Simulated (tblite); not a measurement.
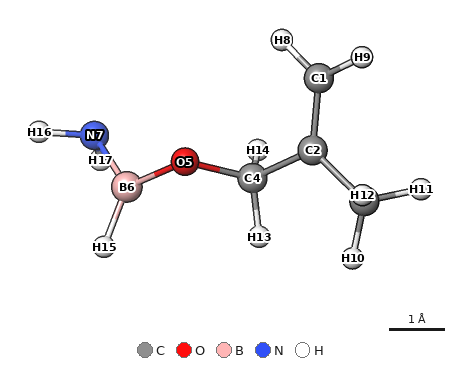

Starting structure of C₄H₁₀BNO. The picture is a ball-and-stick view, seen at a tilt.

These are results of GFN2-xTB geometry optimisation, gas phase (tblite), not measurements.

```xyz
17

C    -1.3099   -0.9868    1.5522
C    -1.2667   -0.0289    0.5991
C    -2.3813    0.9525    0.4914
C    -0.0784    0.0346   -0.3322
O     1.0769    0.3370    0.4299
B     2.2347    0.3519   -0.4853
N     3.0554   -0.9107   -0.6972
H    -0.5132   -1.7073    1.6626
H    -2.1597   -1.0483    2.2324
H    -2.2104    1.6878   -0.3203
H    -3.3408    0.4181    0.2664
H    -2.5063    1.5121    1.4428
H    -0.2644    0.8003   -1.0982
H     0.0200   -0.9684   -0.8254
H     2.5481    1.3638   -1.0243
H     4.0368   -0.6889   -0.4147
H     3.0522   -1.1068   -1.7161
```

Q: Predict the outcome.

A: H13 moves most after the best rigid fit: 1.28 Å. Largest moves by element: H 1.28 Å, O 1.15 Å, N 0.53 Å, B 0.44 Å, C 0.44 Å. Among the contacts that change: O5–B6 1.476 → 1.347 Å, B6–N7 1.521 → 1.402 Å, N7–H16 1.045 → 1.003 Å, N7–H17 1.038 → 1.005 Å. Among the angles between lasting bonds that change: C4–O5–B6 108.0° → 126.4°, B6–N7–H17 107.0° → 124.8°, B6–N7–H16 107.0° → 122.5°. Among other motions, groups turn about O5–B6 by about 90°, C2–C4 by about 55°, C2–C3 by about 50°. The energy falls by 189.8 kJ/mol in 143 geometry steps. The run took 1.2 s on 1 thread of Intel(R) Xeon(R) Platinum 8259CL CPU @ 2.50GHz, on a shared host.

The structure at the end:

```xyz
17

C    -1.3103   -1.1246    1.5096
C    -1.1830   -0.1892    0.5833
C    -1.9762    1.0789    0.5750
C    -0.1996   -0.3223   -0.5560
O     0.6846    0.7769   -0.5625
B     2.0299    0.7211   -0.6062
N     2.8037   -0.4449   -0.6856
H    -0.7238   -2.0283    1.4971
H    -2.0149   -1.0268    2.3182
H    -1.2968    1.9248    0.4871
H    -2.6414    1.0970   -0.2883
H    -2.5686    1.1797    1.4800
H    -0.7482   -0.3125   -1.5105
H     0.3334   -1.2763   -0.4754
H     2.5652    1.7641   -0.5863
H     3.8058   -0.4263   -0.7122
H     2.4333   -1.3791   -0.7043
```

The end point in the same view:

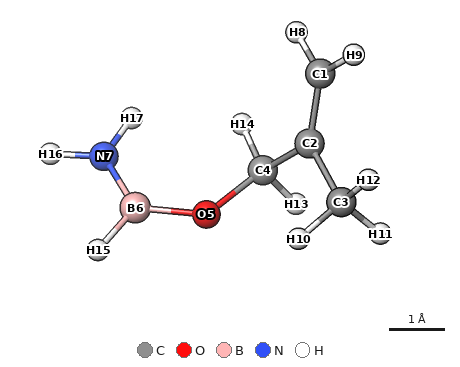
